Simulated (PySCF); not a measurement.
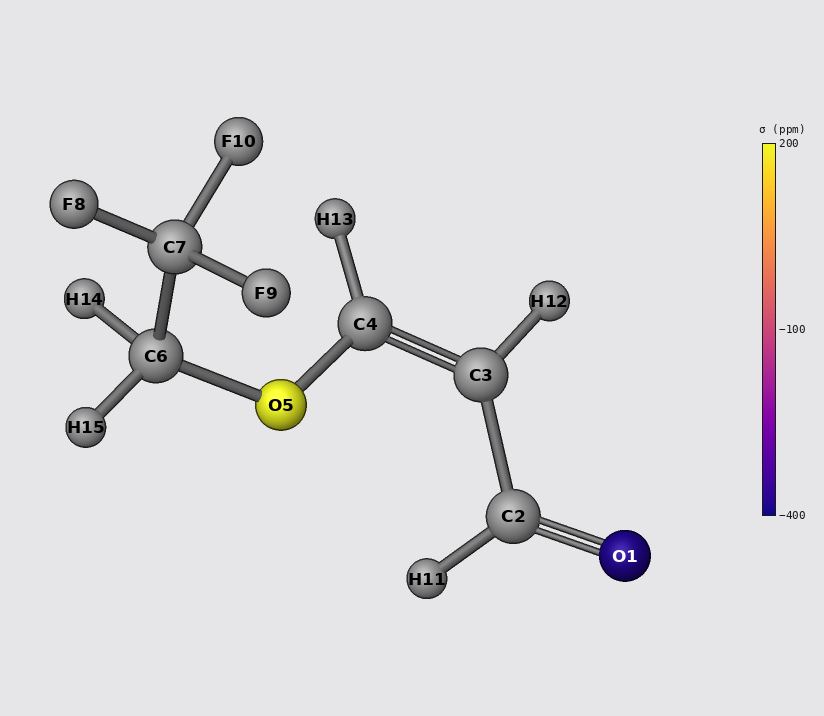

Atoms are coloured by their isotropic NMR shieldings (O only, the others grey). Geometry: a frame of a GFN2-xTB molecular-dynamics simulation, not a minimum. Method: GIAO PBE0/pcSseg-1 NMR shielding, non-relativistic, gas phase (PySCF 2.14.0).

List the isotropic NMR shieldings of the O atoms.

```json
{"atom": "O1", "σ (ppm)": "−380.1"}
{"atom": "O5", "σ (ppm)": "197.1"}
```

Timing: the PBE0/pcSseg-1 NMR shielding run behind this (15 atoms in its input) took 70 s of wall time on one thread (processor not recorded).
